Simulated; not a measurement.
# B on Fe(100): change of the work function, part 3 of 7

Aim: the work function of Fe(100) at several coverages of B (hollow site), and the dipole that each adsorbate carries.

Plane-wave DFT, PBEsol, built-in PAW (the session's first sound run).

So far, work function, upper face (eV): step 2 (the clean slab) 3.99.

## Step 3: Adsorbate added, k-mesh 5×5×1, coverage 0.25 ML (continued)

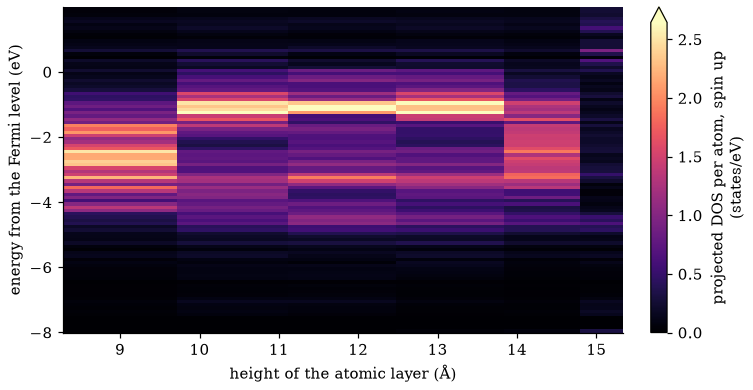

Projected DOS per atom, spin up over height of the atomic layer and energy from the Fermi level. Layers: Fe4 Fe4 Fe4 Fe4 Fe4 B from below.

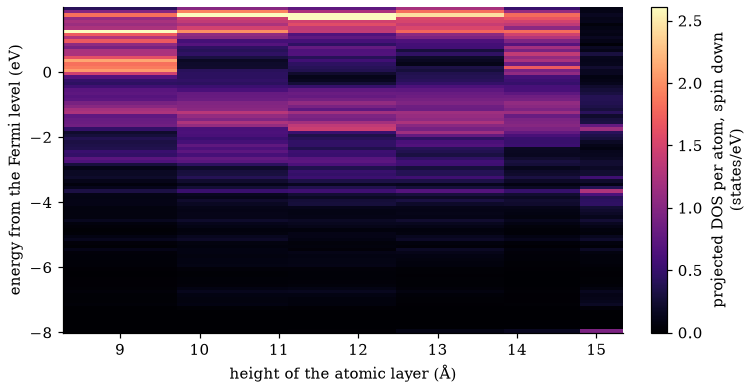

Projected DOS per atom, spin down over height of the atomic layer and energy from the Fermi level. Layers: Fe4 Fe4 Fe4 Fe4 Fe4 B from below.

Site moment by atom:

```csv
atom,site moment (μB)
Fe1,2.96
Fe2,2.32
Fe3,2.30
Fe4,1.84
Fe5,2.46
Fe6,2.96
Fe7,2.28
Fe8,2.30
Fe9,2.23
Fe10,2.46
Fe11,2.96
Fe12,2.28
Fe13,2.30
Fe14,2.23
Fe15,2.46
Fe16,2.96
Fe17,2.25
Fe18,2.30
Fe19,2.26
Fe20,2.46
B21,-0.22
```

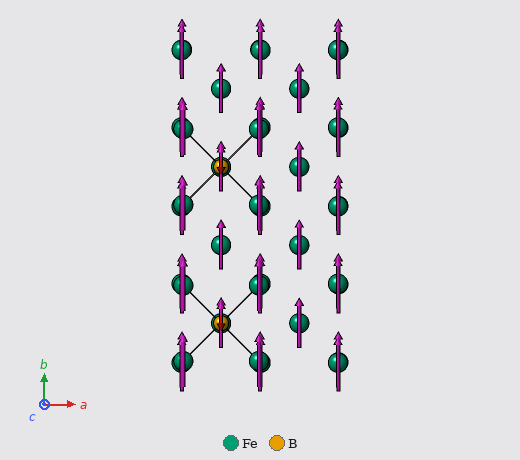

Site moment as arrows, the longest 2.96 μB. Up and down stand for the sign. Arrows give size and sign along the axis of quantisation, drawn up and down the page. Each arrow also spans its atom, so small moments look longer than they are. The two directions have two colours. 1×2×1 cells are drawn. Some periodic images of atoms are drawn too.

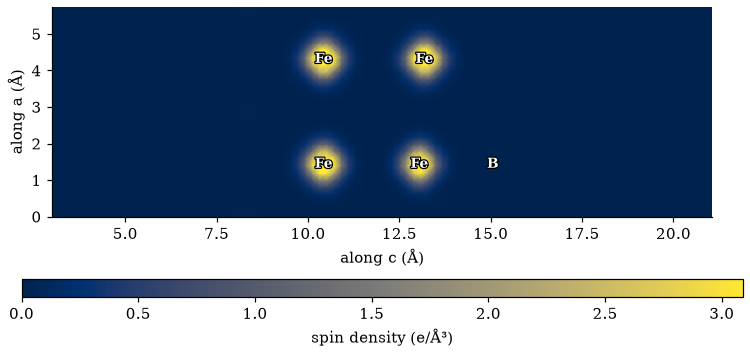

Spin density in the ca plane at fractional y = 0.250, with atoms of Fe and B within 0.2 Å of it. The far vacuum is left out of the map.

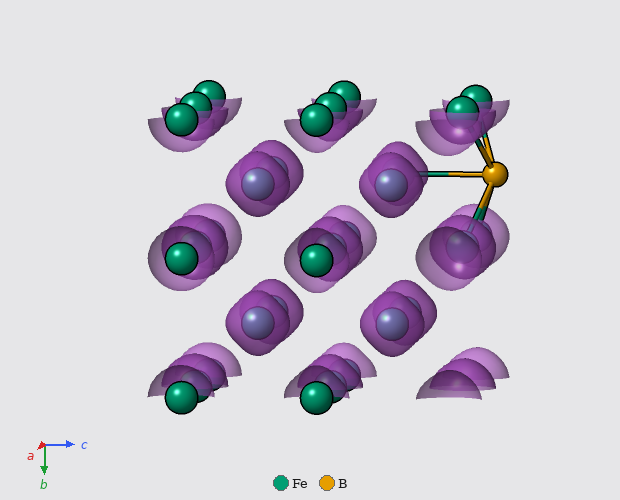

Surface of spin density = 0.59 e/Å³, which holds about 70 % of the integral of its size.

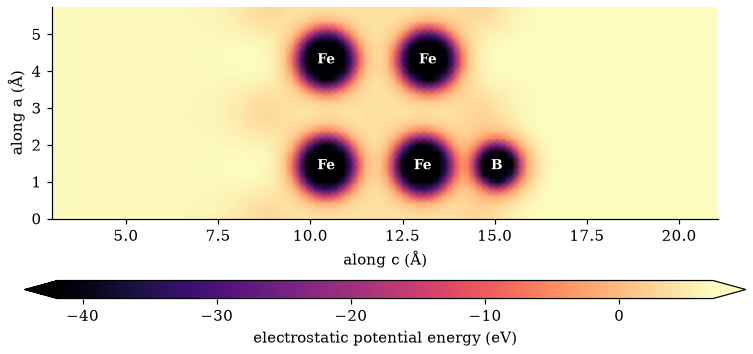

Electrostatic potential energy in the ca plane at fractional y = 0.250, with atoms of Fe and B within 0.2 Å of it. With pseudopotentials it is smooth inside the atoms' cores, unlike the true potential. The far vacuum is left out of the map.

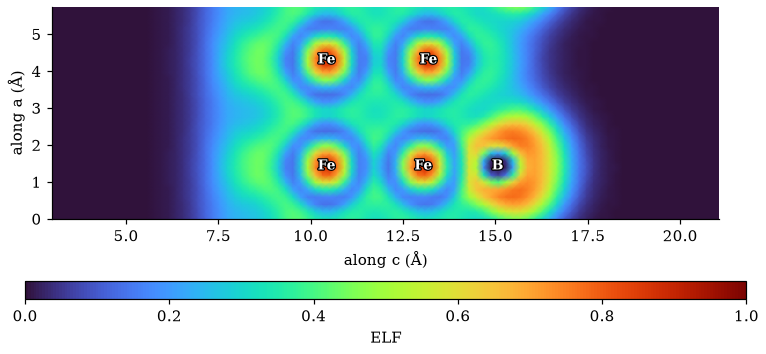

ELF in the ca plane at fractional y = 0.250, with atoms of Fe and B within 0.2 Å of it. It is the smooth field of the valence electrons, not physical close to the nuclei. The far vacuum is left out of the map.

The relaxation took 4 steps and lowered the energy by 0.29 eV; the largest force on the free atoms ends at 0.018 eV/Å.

By hand: a sheet of dipoles makes a step −p/(ε₀A) in the electron's potential. With e/ε₀ = 180.95 V·Å, p = -0.1310 e·Å and A = 32.95 Å², that is −180.95 × (-0.1310) / 32.95 = +0.719 eV, and the two vacuum levels of the run differ by +0.719 eV.

The covered face has 4.64 eV, +0.65 eV against the clean one; the bare back face has moved by +0.00 eV, a measure of how thin the slab is.

## Step 4: The covered slab, k-mesh 5×5×1, coverage 0.5 ML

System of this step: Fe10B (B/Fe(100)). The cell holds 22 atoms: 20 Fe and 2 B. Cell: a = 5.740 Å, b = 5.740 Å, c = 24.207 Å, α = 90.0°, β = 90.0°, γ = 90.0°. Vacuum lies along c.

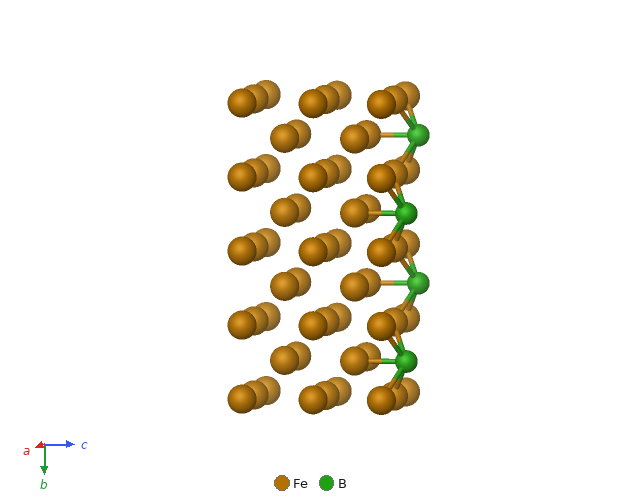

The cell of this step (iron orange, boron green). Bonds to atoms that aren't drawn are left out. 1×2×1 cells are drawn. Some periodic images of atoms are drawn too.

Another coverage, to see how the dipoles act on each other as their distance changes.

input.yaml reads:

```yaml
crystal:
  lattice:
    - [5.74, 0.0, 0.0]
    - [0.0, 5.74, 0.0]
    - [0.0, 0.0, 24.2068879758]
  atoms:
    - { symbol: Fe, position: [0.0, 0.0, 0.3717950035], spin: 2.97 }
    - { symbol: Fe, position: [0.25, 0.25, 0.4310756513], spin: 2.3 }
    - { symbol: Fe, position: [0.0, 0.0, 0.4869003495], spin: 2.38 }
    - { symbol: Fe, position: [0.25, 0.25, 0.5444765354], spin: 2.18 }
    - { symbol: Fe, position: [0.0, 0.0, 0.5976477483], spin: 2.86 }
    - { symbol: Fe, position: [0.0, 0.5, 0.3717950035], spin: 2.97 }
    - { symbol: Fe, position: [0.25, 0.75, 0.4310756513], spin: 2.3 }
    - { symbol: Fe, position: [0.0, 0.5, 0.4869003495], spin: 2.38 }
    - { symbol: Fe, position: [0.25, 0.75, 0.5444765354], spin: 2.18 }
    - { symbol: Fe, position: [0.0, 0.5, 0.5976477483], spin: 2.86 }
    - { symbol: Fe, position: [0.5, 0.0, 0.3717950035], spin: 2.97 }
    - { symbol: Fe, position: [0.75, 0.25, 0.4310756513], spin: 2.3 }
    - { symbol: Fe, position: [0.5, 0.0, 0.4869003495], spin: 2.38 }
    - { symbol: Fe, position: [0.75, 0.25, 0.5444765354], spin: 2.18 }
    - { symbol: Fe, position: [0.5, 0.0, 0.5976477483], spin: 2.86 }
    - { symbol: Fe, position: [0.5, 0.5, 0.3717950035], spin: 2.97 }
    - { symbol: Fe, position: [0.75, 0.75, 0.4310756513], spin: 2.3 }
    - { symbol: Fe, position: [0.5, 0.5, 0.4869003495], spin: 2.38 }
    - { symbol: Fe, position: [0.75, 0.75, 0.5444765354], spin: 2.18 }
    - { symbol: Fe, position: [0.5, 0.5, 0.5976477483], spin: 2.86 }
    - { symbol: B, position: [0.25, 0.25, 0.6282049965] }
    - { symbol: B, position: [0.75, 0.75, 0.6282049965] }
magnetization:
  spin_polarized: true
kpoints:
  mp_grid: { grid: [5, 5, 1] }
hamiltonian:
  xc: pbesol
scf:
  occupations: { method: fermi_dirac, width: 0.1 }
  convergence: { dr2_threshold: 1.0e-08 }
efield:
  axis: 3
  dipole_correction: true
  ramp_position: 0.97
  ramp_width: 0.06
relax:
  f_tol: 0.02
  max_steps: 60
  constraints: [{ sites: [0, 1, 5, 6, 10, 11, 15, 16] }]
output:
  bader: true
  dos: { projected: true, e_range: [-8, 4] }
  write_potential: true
  write_density: true
  volumetric_format: npy
```

Started as:

```console
> dft run input.yaml --threads 4 --pin off --max-ram 12288MiB --backend cpu --events-out ev --progress --plain --runs-dir out
```

Numbers of over 12 decimals in the logs are rounded to 6 here.

What it wrote:

```text
[...]
Crystal: 22 atoms, lattice volume = 797.559 Å³
Basis set: ecut = 420 eV, 15677 PW (Γ), exchange–correlation on 80×80×324 points (8 copies of the dense FFT grid, shifted against one another)
Bands: 227, of which v1, the nominal top of the filled ones, is band 163 counted from 1 (162 counted from 0)
Symmetry: 16 space group operations
k-points: 6 of 25
[...]
Starting moments: Σ|m| = 50.76 μB on 20 of 22 sites
[...]
SCF iter   1: F=—  HF=-89273.199231 eV  |F-HF|=—  |Δ(HF+E_count)|=         —  Δρ=4.50e-2 (↑2.64e-2 ↓4.50e-2)  dr2=6.55e1  dr2_m=2.32e0  M=47.583 μB ∫|m|=49.040 μB  β_m=1.00  ethr=3.10e-3  p=-0.000 e·Å  D=-1.86e-6 V/Å  ΔV_dip=0.00 eV  dr2_dipole=8.77e0  V_vac-E_F(+/−)=7.68/7.68 eV  ⟨swp⟩=10.3  Hψ=15315  notcnv=0  defer=106
[...]
SCF iter  17: F=-89270.770013 eV  HF=-89270.770013 eV  |F-HF|=2.74e-9  |Δ(HF+E_count)|=   1.95e-8  Δρ=5.54e-7 (↑5.35e-7 ↓5.54e-7)  dr2=8.17e-9  dr2_m=1.58e-10  M=46.951 μB ∫|m|=50.289 μB  ethr=1.46e-12  p=-0.293 e·Å  D=-6.65e-2 V/Å  ΔV_dip=1.61 eV  dr2_dipole=2.34e-11  V_vac-E_F(+/−)=5.54/3.93 eV  ⟨swp⟩=16.3  Hψ=22186  notcnv=0
SCF 1 converged in 17 iterations: F = -89270.770013 eV  dr2 = 8.17e-9
[...]
relax step   1: F+E_penalty+E_count = -89270.77001281 eV  Δ(F+E_penalty+E_count) = +0.000e0 eV  max|allowed force component| = 1.402e0 eV/Å  Δτ_max = 0.0000 Å  (17 SCF iters, accepted)
[...]
SCF iter  13: F=-89271.125888 eV  HF=-89271.125888 eV  |F-HF|=3.84e-9  |Δ(HF+E_count)|=  6.84e-10  Δρ=4.51e-7 (↑2.26e-7 ↓4.51e-7)  dr2=5.03e-9  dr2_m=1.10e-10  M=47.112 μB ∫|m|=50.366 μB  ethr=1.00e-12  p=-0.280 e·Å  D=-6.35e-2 V/Å  ΔV_dip=1.54 eV  dr2_dipole=4.25e-10  V_vac-E_F(+/−)=5.48/3.94 eV  ⟨swp⟩=11.8  Hψ=17510  notcnv=0
SCF 2 converged in 13 iterations: F = -89271.125888 eV  dr2 = 5.03e-9
relax step   2: F+E_penalty+E_count = -89271.12588817 eV  Δ(F+E_penalty+E_count) = -3.559e-1 eV  max|allowed force component| = 8.071e-1 eV/Å  Δτ_max = 0.0686 Å  (13 SCF iters, accepted)
SCF iter   1: F=—  HF=-89271.267509 eV  |F-HF|=—  |Δ(HF+E_count)|=         —  Δρ=3.53e-3 (↑3.26e-3 ↓3.53e-3)  dr2=5.42e-2  dr2_m=6.24e-2  M=47.212 μB ∫|m|=50.408 μB  β_m=1.00  ethr=1.53e-4  p=-0.280 e·Å  D=-6.35e-2 V/Å  ΔV_dip=1.54 eV  dr2_dipole=4.13e-3  V_vac-E_F(+/−)=5.48/3.94 eV  ⟨swp⟩=4.8  Hψ=7960  notcnv=0  defer=273
[...]
SCF iter  12: F=-89271.318706 eV  HF=-89271.318706 eV  |F-HF|=1.02e-10  |Δ(HF+E_count)|=   4.05e-9  Δρ=3.86e-7 (↑3.34e-7 ↓3.86e-7)  dr2=3.30e-9  dr2_m=1.82e-10  M=47.241 μB ∫|m|=50.386 μB  ethr=1.49e-12  p=-0.254 e·Å  D=-5.77e-2 V/Å  ΔV_dip=1.40 eV  dr2_dipole=4.84e-11  V_vac-E_F(+/−)=5.36/3.96 eV  ⟨swp⟩=12.0  Hψ=17927  notcnv=0
SCF 3 converged in 12 iterations: F = -89271.318706 eV  dr2 = 3.30e-9
relax step   3: F+E_penalty+E_count = -89271.31870620 eV  Δ(F+E_penalty+E_count) = -1.928e-1 eV  max|allowed force component| = 5.726e-2 eV/Å  Δτ_max = 0.0853 Å  (12 SCF iters, accepted)
[...]
relax step   4: F+E_penalty+E_count = -89271.31961765 eV  Δ(F+E_penalty+E_count) = -9.115e-4 eV  max|allowed force component| = 2.207e-2 eV/Å  Δτ_max = 0.0120 Å  (12 SCF iters, accepted)
SCF iter   1: F=—  HF=-89271.319664 eV  |F-HF|=—  |Δ(HF+E_count)|=         —  Δρ=2.40e-4 (↑2.40e-4 ↓1.91e-4)  dr2=6.33e-4  dr2_m=2.51e-4  M=47.293 μB ∫|m|=50.443 μB  β_m=1.00  ethr=1.65e-6  p=-0.253 e·Å  D=-5.73e-2 V/Å  ΔV_dip=1.39 eV  dr2_dipole=1.38e-4  V_vac-E_F(+/−)=5.35/3.96 eV  ⟨swp⟩=2.7  Hψ=4871  notcnv=0  defer=127
[...]
SCF iter  11: F=-89271.319798 eV  HF=-89271.319798 eV  |F-HF|=1.40e-9  |Δ(HF+E_count)|=   1.32e-9  Δρ=1.93e-7 (↑9.89e-8 ↓1.93e-7)  dr2=9.27e-10  dr2_m=1.11e-10  M=47.290 μB ∫|m|=50.437 μB  ethr=1.00e-12  p=-0.253 e·Å  D=-5.73e-2 V/Å  ΔV_dip=1.39 eV  dr2_dipole=2.64e-10  V_vac-E_F(+/−)=5.35/3.96 eV  ⟨swp⟩=9.6  Hψ=16198  notcnv=0
SCF 5 converged in 11 iterations: F = -89271.319798 eV  dr2 = 9.27e-10
relax step   5: F+E_penalty+E_count = -89271.31979767 eV  Δ(F+E_penalty+E_count) = -1.800e-4 eV  max|allowed force component| = 1.190e-3 eV/Å  Δτ_max = 0.0037 Å  (11 SCF iters, accepted)
[...]
SCF converged after 11 iterations
Magnetization: 47.2902 μB (186.6451 up, 139.3549 down)
Absolute magnetization: 50.4392 μB (∫|ρ↑−ρ↓|, with the PAW one-centre terms)
[...]
Per-site moments (μB) at R_I (Å): [(2.952067, 1.025266), (2.307648, 1.008491), (2.227189, 0.990584), (1.737254, 0.813451), (2.260659, 0.860909), (2.952067, 1.025266), (2.295076, 1.008491), (2.227189, 0.990584), (2.302760, 1.008227), (2.260659, 0.860909), (2.952067, 1.025266), (2.295076, 1.008491), (2.227189, 0.990584), (2.302760, 1.008227), (2.260659, 0.860909), (2.952067, 1.025266), (2.307648, 1.008491), (2.227189, 0.990584), (1.737254, 0.813451), (2.260659, 0.860909), (-0.211941, 0.813451), (-0.211941, 0.813451)]
Free energy (F): -89271.319798 eV
[...]
Internal energy: -89270.523611 eV  (E = F + TS)
E sigma→0 (E₀):  -89270.921704 eV
Entropy (-TS):   -0.796186 eV (-36.190 meV/atom)
Fermi energy:    2.280603 eV
Dipole field:    D = -0.057316 V/Å  (p = -0.252625 e·Å, saw-weighted, corrected)
Work function:   Φ+ = 5.3494 eV   Φ− = 3.9620 eV
[...]
--- Forces (eV/Å), atoms counted from 1 ---
  atom   1  Fe    -0.00000000    -0.00000000     0.79978987
  atom   2  Fe     0.00000000     0.00000000    -0.93298656
  atom   3  Fe    -0.00000000     0.00000000    -0.00018129
  atom   4  Fe    -0.00000000    -0.00000000    -0.00118969
  atom   5  Fe     0.00000000     0.00000000    -0.00036576
  atom   6  Fe    -0.00000000     0.00000000     0.79978987
  atom   7  Fe     0.00000000     0.00000000    -0.66446757
  atom   8  Fe    -0.00000000    -0.00000000    -0.00018129
  atom   9  Fe     0.00000000     0.00000000    -0.00039479
  atom  10  Fe     0.00000000    -0.00000000    -0.00036576
  atom  11  Fe    -0.00000000     0.00000000     0.79978987
  atom  12  Fe     0.00000000     0.00000000    -0.66446757
  atom  13  Fe    -0.00000000    -0.00000000    -0.00018129
  atom  14  Fe     0.00000000     0.00000000    -0.00039479
  atom  15  Fe     0.00000000    -0.00000000    -0.00036576
  atom  16  Fe    -0.00000000    -0.00000000     0.79978987
  atom  17  Fe     0.00000000     0.00000000    -0.93298656
  atom  18  Fe    -0.00000000     0.00000000    -0.00018129
  atom  19  Fe    -0.00000000     0.00000000    -0.00118969
  atom  20  Fe     0.00000000     0.00000000    -0.00036576
  atom  21  B     -0.00000000     0.00000000     0.00054045
  atom  22  B      0.00000000     0.00000000     0.00054045
  max |Σ_I F_I| component: 2.50e-5 eV/Å
--- Band table (eV; the first three rows and the last of 12) ---
  k-point 0 ↑: bands = [... 159 lower, 1.0783, 1.0877, 1.1240, 1.1240, 1.1577, 1.2523, 1.2552, 1.2644, ... 60 higher]
  k-point 1 ↑: bands = [... 159 lower, 1.0611, 1.0884, 1.1322, 1.1435, 1.1445, 1.1857, 1.2466, 1.2486, ... 60 higher]
  k-point 2 ↑: bands = [... 159 lower, 1.0447, 1.0581, 1.0591, 1.0838, 1.1151, 1.1810, 1.1815, 1.2096, ... 60 higher]
  k-point 5 ↓: bands = [... 159 lower, 3.4882, 3.5103, 3.5465, 3.5471, 3.6436, 3.6497, 3.6927, 3.7124, ... 60 higher]
--- Relaxed structure (5 steps of the walk, 5 accepted, 0 SCFs on fresh bases) ---
  F+E_penalty+E_count = -89271.31979767 eV   max|allowed force component| = 1.190e-3 eV/Å
  atoms:
    - { symbol: Fe, position: [0.0, 0.0, 0.371795] }
    - { symbol: Fe, position: [0.25, 0.25, 0.431076] }
    - { symbol: Fe, position: [0, 0, 0.487396] }
    - { symbol: Fe, position: [0.25, 0.25, 0.540434] }
    - { symbol: Fe, position: [0, 0, 0.601774] }
    - { symbol: Fe, position: [0.0, 0.5, 0.371795] }
    - { symbol: Fe, position: [0.25, 0.750000, 0.431076] }
    - { symbol: Fe, position: [0, 0.5, 0.487396] }
    - { symbol: Fe, position: [0.25, 0.750000, 0.545500] }
    - { symbol: Fe, position: [0, 0.5, 0.601774] }
    - { symbol: Fe, position: [0.5, 0.0, 0.371795] }
    - { symbol: Fe, position: [0.750000, 0.25, 0.431076] }
    - { symbol: Fe, position: [0.5, 0, 0.487396] }
    - { symbol: Fe, position: [0.750000, 0.25, 0.545500] }
    - { symbol: Fe, position: [0.5, 0, 0.601774] }
    - { symbol: Fe, position: [0.5, 0.5, 0.371795] }
    - { symbol: Fe, position: [0.750000, 0.750000, 0.431076] }
    - { symbol: Fe, position: [0.5, 0.5, 0.487396] }
    - { symbol: Fe, position: [0.750000, 0.750000, 0.540434] }
    - { symbol: Fe, position: [0.5, 0.5, 0.601774] }
    - { symbol: B, position: [0.25, 0.25, 0.621899] }
    - { symbol: B, position: [0.750000, 0.750000, 0.621899] }
--- Bader charges: 22 sites ---
  site symbol  charge [e]  shift [e]    m [muB]
     0     Fe      0.0603     0.0001     3.1082
     1     Fe     -0.0575     0.0000     2.2689
     2     Fe      0.0048     0.0001     2.2042
     3     Fe      0.0123     0.0025     1.7822
     4     Fe      0.2927     0.0031     2.3988
     5     Fe      0.0603     0.0001     3.1082
     6     Fe     -0.0691     0.0000     2.2586
     7     Fe      0.0048     0.0001     2.2042
     8     Fe      0.0041     0.0001     2.2759
     9     Fe      0.2927     0.0031     2.3988
    10     Fe      0.0603     0.0001     3.1082
    11     Fe     -0.0691     0.0000     2.2586
    12     Fe      0.0048     0.0001     2.2042
    13     Fe      0.0041     0.0001     2.2759
    14     Fe      0.2927     0.0031     2.3988
    15     Fe      0.0603     0.0001     3.1082
    16     Fe     -0.0575     0.0000     2.2689
    17     Fe      0.0049     0.0001     2.2042
    18     Fe      0.0123     0.0025     1.7822
    19     Fe      0.2927     0.0031     2.3988
    20      B     -0.6055     0.0089    -0.3628
    21      B     -0.6055     0.0089    -0.3628
  estimated error of the sums over rays = 6.9e-4 e
```

Elapsed: 11 min, on 4 threads of Arm Neoverse V2, shared host; peak memory 4.7 GiB.

(Continued in part 4 of 7.)

[Logs are printed without paths, hosts, clocks, repeated set-up lines and the standing remarks that a program may print on its own settings, such as how far it seeks lower states.]

[Hosts, paths, dates, database ids (printed as entryN), source tags and the programs' standing remarks are cut or masked in the printed files.]

[Maps of the electrostatic potential energy from the program leave out the sawtooth potential of an applied field or a dipole correction, so their vacuum need not be flat; planar profiles and work functions include it.]
